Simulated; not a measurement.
```tsv
atom	x (Å)	y (Å)	z (Å)
Co	-0.0011	0.0505	-0.0254
S	-0.4183	0.4973	2.1181
C	0.9497	0.6437	3.1204
C	0.6120	0.9143	4.5674
C	2.3086	0.5522	2.7728
C	2.9435	0.3577	1.5323
C	4.4524	0.3047	1.5206
S	2.2397	0.1721	-0.0051
H	1.1829	1.7888	4.9427
H	-0.4673	1.0996	4.7191
H	0.9027	0.0393	5.1879
H	3.0027	0.6756	3.6225
H	4.8725	1.1893	2.0428
H	4.8646	0.2669	0.4955
H	4.7996	-0.5974	2.0690
S	-2.1372	-0.4141	-0.3987
C	-3.1677	0.9237	-0.6109
C	-4.6096	0.5475	-0.8562
C	-2.8451	2.2923	-0.5828
C	-1.6165	2.9567	-0.4111
C	-1.6305	4.4664	-0.4071
S	-0.0710	2.2826	-0.1921
H	-4.9977	1.0634	-1.7594
H	-4.7435	-0.5427	-0.9819
H	-5.2323	0.8757	0.0042
H	-3.7077	2.9650	-0.7322
H	-2.1520	4.8477	-1.3095
H	-0.6124	4.8966	-0.3763
H	-2.1916	4.8349	0.4786
S	0.3727	-2.0794	0.5061
C	0.5851	-3.1392	-0.8087
C	0.8373	-4.5702	-0.3964
C	0.5438	-2.8567	-2.1856
C	0.3496	-1.6534	-2.8869
C	0.3283	-1.7183	-4.3954
S	0.1157	-0.0865	-2.2684
H	1.7289	-4.9737	-0.9208
H	0.9865	-4.6732	0.6944
H	-0.0305	-5.2013	-0.6881
H	0.6949	-3.7382	-2.8329
H	1.2339	-2.2391	-4.7697
H	0.2767	-0.7160	-4.8592
H	-0.5527	-2.3050	-4.7336
```

Geometry: PBE-D4/def2-SVP.

All numbers below come from an electronic-structure code, UKS PBE0-D4/def2-TZVP.

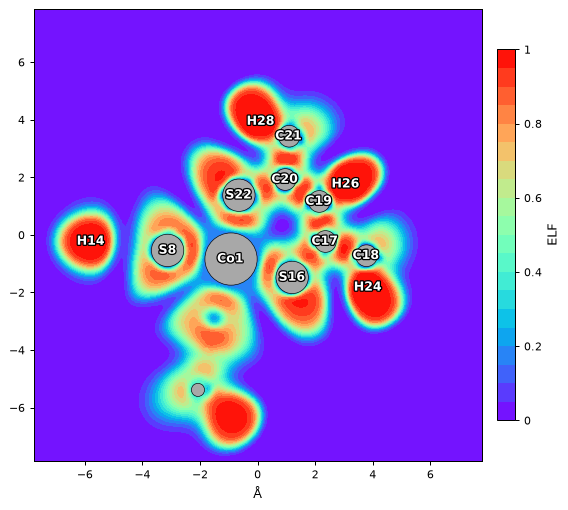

C$_{15}$H$_{21}$CoS$_{6}$ (charge +1, doublet). ELF on the plane of atoms C21, C20 and S22. Grey discs cover the atomic cores.

### What does the map show?

The plane passes through Co, S, H and C nuclei. C–C (1.41 Å): the ELF peaks at about 0.95 between the atoms (localised, covalent bonding). C–S (1.70 Å): the ELF peaks at about 0.90 between the atoms (a covalent bond). Co–S (2.22 Å): the ELF peaks at about 0.90 in the valence shell of S, 0.9 Å from its nucleus, and is about 0.60 at the midpoint. C–H (1.11 Å): the ELF climbs to about 1 towards the hydrogen, as it does in any bond to H: a covalent bond by its length. C–C (1.51 Å): the ELF peaks at about 0.95 between the atoms; a covalent bond.

Time and hardware: the PBE0-D4/def2-TZVP single point behind this (43 atoms in its input) needed 13 s of wall time on one NVIDIA H100 GPU, with 2 threads of AMD EPYC 7R13. The command was `dft run in.yaml --threads 2 --pin off --events-out ev --progress --plain --max-ram 20480MiB --backend cuda --devices 0, --max-vram 18GiB`. The host and GPU were shared, so the time is rough. The program was a development build.
